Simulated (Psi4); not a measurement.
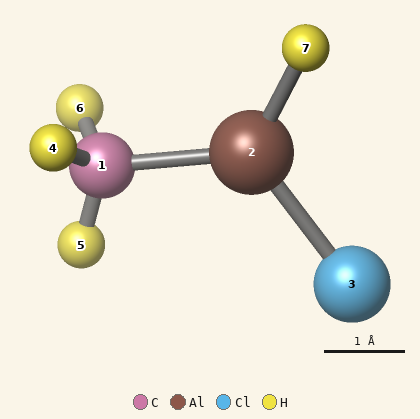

Fig. 1: The input geometry (ball-and-stick view, seen at a tilt; atoms are numbered from 1 in the order of the input). Sticks mark near contacts.

# Single-point calculation, with input and output: CH4AlCl

CH4AlCl, computed with B3LYP/aug-cc-pVDZ, RKS (Psi4 1.11).

The geometry comes from this level: PBE0-D4/def2-TZVP.

Input (ch4alcl.json):
```
{
 "schema_name": "qcschema_input",
 "schema_version": 1,
 "molecule": {
  "schema_name": "qcschema_molecule",
  "schema_version": 2,
  "symbols": ["C", "Al", "Cl", "H", "H", "H", "H"],
  "geometry": [-1.34586295, 0.98832676, -0.53951681, 1.61968426, -0.95752423, 0.37340988, 1.31468246, -3.79475903, 3.1443153, -1.01818444, 3.00523146, -0.21240522, -3.02053824, 0.42651119, 0.52477694, -1.76141372, 0.78196867, -2.55585458, 4.32728385, -0.57825619, -0.82127497],
  "molecular_charge": 0,
  "molecular_multiplicity": 1,
  "fix_symmetry": "c1"
 },
 "driver": "energy",
 "model": {
  "method": "b3lyp",
  "basis": "aug-cc-pVDZ"
 },
 "keywords": {
  "puream": true,
  "e_convergence": 1e-09,
  "d_convergence": 1e-08,
  "scf_type": "pk",
  "dft_radial_points": 99,
  "dft_spherical_points": 590,
  "scf_properties": ["QUADRUPOLE", "DIPOLE", "LOWDIN_CHARGES"]
 }
}
```

Launch command:
```bash
psi4 --qcschema ch4alcl.json -n 1 --memory 1600MB
```

Log:
```
Psi4 1.11 release

   => Loading Basis Set <=

    Name: AUG-CC-PVDZ
    Role: ORBITAL
    Keyword: BASIS

         ---------------------------------------------------------
                                   SCF
                              RKS Reference
                        1 Threads,   1525 MiB Core
         ---------------------------------------------------------

  ==> Geometry <==

    Molecular point group: c1
    Full point group: C1

    Geometry (in Bohr), charge = 0, multiplicity = 1:

       Center              X                  Y                   Z               Mass
    ------------   -----------------  -----------------  -----------------  -----------------
         C           -2.269666681716     2.822219050950    -1.956071494797    12.000000000000
         AL           0.695880528284     0.876368060950    -1.043144804797    26.981538530000
         CL           0.390878728284    -1.960866739050     1.727760615203    34.968852682000
         H           -1.941988171716     4.839123750950    -1.628959904797     1.007825032230
         H           -3.944341971716     2.260403480950    -0.891777744797     1.007825032230
         H           -2.685217451716     2.615860960950    -3.972409264797     1.007825032230
         H            3.403480118284     1.255636100950    -2.237829654797     1.007825032230

  Running in c1 symmetry.

  Rotational constants: A =      0.67870  B =      0.11411  C =      0.09947 [cm^-1]
  Rotational constants: A =  20347.01129  B =   3420.88754  C =   2982.10546 [MHz]
  Nuclear repulsion =  125.578319278460981

  Charge       = 0
  Multiplicity = 1
  Electrons    = 40
  Nalpha       = 20
  Nbeta        = 20

  ==> Algorithm <==

  SCF Algorithm Type is PK.
  DIIS enabled.
  MOM disabled.
  Fractional occupation disabled.
  Guess Type is SAD.
  Energy threshold   = 1.00e-09
  Density threshold  = 1.00e-08
  Integral threshold = 1.00e-12

  ==> Primary Basis <==

  Basis Set: AUG-CC-PVDZ
    Blend: AUG-CC-PVDZ
    Number of shells: 51
    Number of basis functions: 113
    Number of Cartesian functions: 119
    Spherical Harmonics?: true
    Max angular momentum: 2

  ==> DFT Potential <==

   => LibXC <=

    Version 7.1.2

   => Composite Functional: B3LYP <=

    B3LYP Hyb-GGA Exchange-Correlation Functional

    Deriv               =              1
    GGA                 =           TRUE
    Meta                =          FALSE

    Exchange Hybrid     =           TRUE
    MP2 Hybrid          =          FALSE

   => Exchange Functionals <=

    0.0800   Slater exchange
    0.7200         Becke 88

   => Exact (HF) Exchange <=

    0.2000               HF

   => Correlation Functionals <=

    0.1900   Vosko, Wilk & Nusair (VWN5_RPA)
    0.8100   Lee, Yang & Parr

   => LibXC Density Thresholds  <==

    XC_HYB_GGA_XC_B3LYP:  1.00E-15

   => Molecular Quadrature <=

    Radial Scheme          =       TREUTLER
    Pruning Scheme         =           NONE
    Nuclear Scheme         =       TREUTLER

    Blocking Scheme        =         OCTREE
    BS radius alpha        =              1
    Pruning alpha          =              1
    Radial Points          =             99
    Spherical Points       =            590
    Total Points           =         393662
    Total Blocks           =           2875
    Max Points             =            256
    Max Functions          =            113
    Weights Tolerance      =       1.00E-15

  ==> Integral Setup <==

  Using in-core PK algorithm.
   Calculation information:
      Number of atoms:                   7
      Number of AO shells:              51
      Number of primitives:            159
      Number of atomic orbitals:       119
      Number of basis functions:       113

      Integral cutoff                 1.00e-12
      Number of threads:                 1

  Performing in-core PK
  Using 41492922 doubles for integral storage.
  We computed 873069 shell quartets total.
  Whereas there are 879801 unique shell quartets.

  ==> DiskJK: Disk-Based J/K Matrices <==

    J tasked:                  Yes
    K tasked:                  Yes
    wK tasked:                  No
    Memory [MiB]:             1029
    Schwarz Cutoff:          1E-12

  Cached 9.1% of DFT collocation blocks in 0.105 [GiB].

  Minimum eigenvalue in the overlap matrix is 5.5075542083E-04.
  Reciprocal condition number of the overlap matrix is 5.7183808796E-05.
    Using symmetric orthogonalization.

  ==> Pre-Iterations <==

  SCF Guess: Superposition of Atomic Densities via on-the-fly atomic UHF (no occupation information).

   -------------------------
    Irrep   Nso     Nmo
   -------------------------
     A        113     113
   -------------------------
    Total     113     113
   -------------------------

  ==> Iterations <==

                        Total Energy        Delta E     RMS |[F,P]|

   @RKS iter SAD:  -742.63801141268596   -7.42638e+02   0.00000e+00
   @RKS iter   1:  -742.87472063096209   -2.36709e-01   7.49886e-03 DIIS/ADIIS
   @RKS iter   2:  -742.61089989969969    2.63821e-01   8.58130e-03 DIIS/ADIIS
   @RKS iter   3:  -743.24978590620697   -6.38886e-01   8.31292e-04 DIIS/ADIIS
   @RKS iter   4:  -743.25512370301260   -5.33780e-03   3.82166e-04 DIIS/ADIIS
   @RKS iter   5:  -743.25617565549157   -1.05195e-03   6.82870e-05 DIIS
   @RKS iter   6:  -743.25621544059754   -3.97851e-05   2.01091e-05 DIIS
   @RKS iter   7:  -743.25621891747471   -3.47688e-06   3.54885e-06 DIIS
   @RKS iter   8:  -743.25621903901379   -1.21539e-07   3.55573e-07 DIIS
   @RKS iter   9:  -743.25621904018055   -1.16677e-09   1.19407e-07 DIIS
   @RKS iter  10:  -743.25621904030254   -1.21986e-10   1.66816e-08 DIIS
   @RKS iter  11:  -743.25621904030515   -2.61480e-12   3.44457e-09 DIIS
  Energy and wave function converged.

  ==> Post-Iterations <==

   Electrons on quadrature grid:
      Ntotal   =   39.9999974082 ; deviation = -2.592e-06

    Orbital Energies [Eh]
    ---------------------

    Doubly Occupied:

       1A   -101.526630     2A    -56.086277     3A    -10.172128
       4A     -9.446392     5A     -7.204769     6A     -7.201655
       7A     -7.200471     8A     -4.167637     9A     -2.724835
      10A     -2.719965    11A     -2.716195    12A     -0.809384
      13A     -0.695622    14A     -0.429772    15A     -0.411900
      16A     -0.409026    17A     -0.346226    18A     -0.336825
      19A     -0.332413    20A     -0.294503

    Virtual:

      21A     -0.053074    22A     -0.023054    23A     -0.001587
      24A      0.010859    25A      0.017627    26A      0.026134
      27A      0.041742    28A      0.043237    29A      0.049890
      30A      0.053094    31A      0.068295    32A      0.073647
      33A      0.079966    34A      0.092467    35A      0.104223
      36A      0.107817    37A      0.111689    38A      0.122450
      39A      0.124069    40A      0.135304    41A      0.137246
      42A      0.154884    43A      0.183246    44A      0.188967
      45A      0.203341    46A      0.210666    47A      0.240488
      48A      0.252295    49A      0.273280    50A      0.288899
      51A      0.293497    52A      0.303198    53A      0.308230
      54A      0.319986    55A      0.328284    56A      0.340209
      57A      0.343940    58A      0.346372    59A      0.390421
      60A      0.397781    61A      0.405808    62A      0.419521
      63A      0.437010    64A      0.455120    65A      0.458682
      66A      0.489672    67A      0.504901    68A      0.517994
      69A      0.529527    70A      0.556433    71A      0.583863
      72A      0.602724    73A      0.607012    74A      0.610978
      75A      0.671030    76A      0.695544    77A      0.709859
      78A      0.736659    79A      0.751341    80A      0.766693
      81A      0.835617    82A      0.867529    83A      0.870426
      84A      0.874762    85A      0.963767    86A      1.005621
      87A      1.125898    88A      1.157666    89A      1.181663
      90A      1.191580    91A      1.222512    92A      1.222593
      93A      1.246969    94A      1.261458    95A      1.363402
      96A      1.497604    97A      1.564685    98A      1.623429
      99A      1.672363   100A      1.706790   101A      1.753467
     102A      1.773027   103A      1.810505   104A      1.837094
     105A      1.907499   106A      1.925466   107A      1.973286
     108A      2.116357   109A      2.226354   110A      2.279327
     111A      2.489279   112A      2.580718   113A      2.595610

    Final Occupation by Irrep:
              A
    DOCC [    20 ]
    NA   [    20 ]
    NB   [    20 ]

  @RKS Final Energy:  -743.25621904030515

   => Energetics <=

    Nuclear Repulsion Energy =            125.5783192784609810
    One-Electron Energy =               -1276.2536081212792851
    Two-Electron Energy =                 450.8530937200407607
    DFT Exchange-Correlation Energy =     -43.4340239175277532
    Empirical Dispersion Energy =           0.0000000000000000
    VV10 Nonlocal Energy =                  0.0000000000000000
    Total Energy =                       -743.2562190403051545

Computation Completed

Properties will be evaluated at   0.000000,   0.000000,   0.000000 [a0]

Properties computed using the SCF density matrix

 Multipole Moments:

 ------------------------------------------------------------------------------------
     Multipole            Electronic (a.u.)      Nuclear  (a.u.)        Total (a.u.)
 ------------------------------------------------------------------------------------

 L = 1.  Multiply by 2.5417464519 to convert [e a0] to [Debye]
 Dipole X            :          2.8799619           -3.0946823           -0.2147204
 Dipole Y            :         -5.4080674            5.9623888            0.5543214
 Dipole Z            :          4.1993094           -4.6563575           -0.4570481
 Magnitude           :                                                    0.7498467

 L = 2.  Multiply by 1.3450342976 to convert [e a0^2] to [Debye ang]
 Quadrupole XX       :       -104.4583783           77.9241537          -26.5342246
 Quadrupole XY       :         65.0414304          -64.5987493            0.4426811
 Quadrupole XZ       :        -37.6062284           38.4131618            0.8069333
 Quadrupole YY       :       -184.6305434          160.0846604          -24.5458830
 Quadrupole YZ       :        127.4150442         -125.7012253            1.7138189
 Quadrupole ZZ       :       -136.5318795          112.0876177          -24.4442617
 Traceless XX        :         37.4152221          -38.7746569           -1.3594348
 Traceless YY        :        -42.7569430           43.3858498            0.6289068
 Traceless ZZ        :          5.3417209           -4.6111929            0.7305281

 ------------------------------------------------------------------------------------
  Lowdin Charges: (a.u.)
   Center  Symbol    Alpha    Beta     Spin     Total
       1     C     3.02624  3.02624  0.00000 -0.05249
       2    AL     6.23820  6.23820  0.00000  0.52361
       3    CL     8.49636  8.49636  0.00000  0.00728
       4     H     0.55322  0.55322  0.00000 -0.10644
       5     H     0.55138  0.55138  0.00000 -0.10275
       6     H     0.55325  0.55325  0.00000 -0.10650
       7     H     0.58136  0.58136  0.00000 -0.16271

  Total alpha = 20.00000, Total beta = 20.00000, Total charge =  0.00000

	total time  =         39 seconds =       0.65 minutes

    Psi4 run time: 0:00:39.14
```

File result.json:
```
{
 "driver": "energy",
 "model": {
  "method": "b3lyp",
  "basis": "aug-cc-pVDZ"
 },
 "success": true,
 "return_result": -743.2562190403052,
 "properties": {
  "calcinfo_nbasis": 113,
  "calcinfo_nmo": 113,
  "calcinfo_nalpha": 20,
  "calcinfo_nbeta": 20,
  "calcinfo_natom": 7,
  "nuclear_repulsion_energy": 125.57831927846098,
  "return_energy": -743.2562190403052,
  "scf_one_electron_energy": -1276.2536081212793,
  "scf_two_electron_energy": 450.85309372004076,
  "scf_xc_energy": -43.43402391752775,
  "scf_dipole_moment": [-0.2147204113622756, 0.554321426369988, -0.4570481467418519],
  "scf_total_energy": -743.2562190403052,
  "scf_iterations": 11
 }
}
```

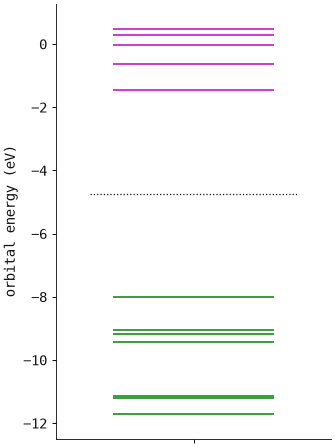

Fig. 2: Orbital energies near the frontier; the dotted line parts filled from empty levels, and levels within 0.02 eV of each other stand side by side. Highest filled −8.01 eV, lowest empty −1.44 eV, 6.57 eV apart.

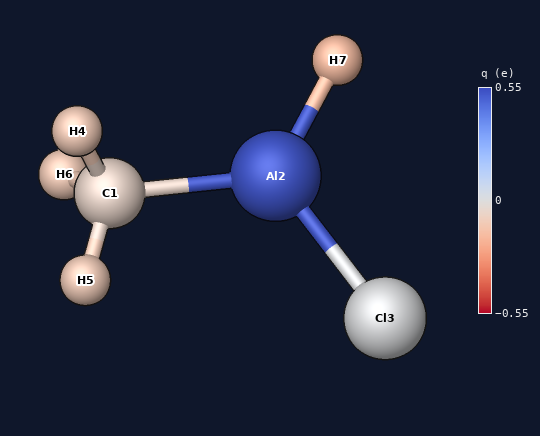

Fig. 3: Löwdin charges, as the colour of each atom (ball-and-stick view, seen at a tilt; atoms are numbered from 1 in the order of the input). By element: C −0.05, Al +0.52, Cl +0.01 and H −0.16 to −0.10 e.

Key numbers:

- outcome: converged
- total energy: −743.256219 hartree
- basis functions: 113
- HOMO: −8.01 eV
- LUMO: −1.44 eV
- dipole moment: 1.91 D
- hardware: 1 thread of Intel Xeon @ 3.00GHz (Skylake/Cascade Lake), 12 GiB of memory available, shared host
- wall time: 41 s
- peak memory: 0.73 GiB
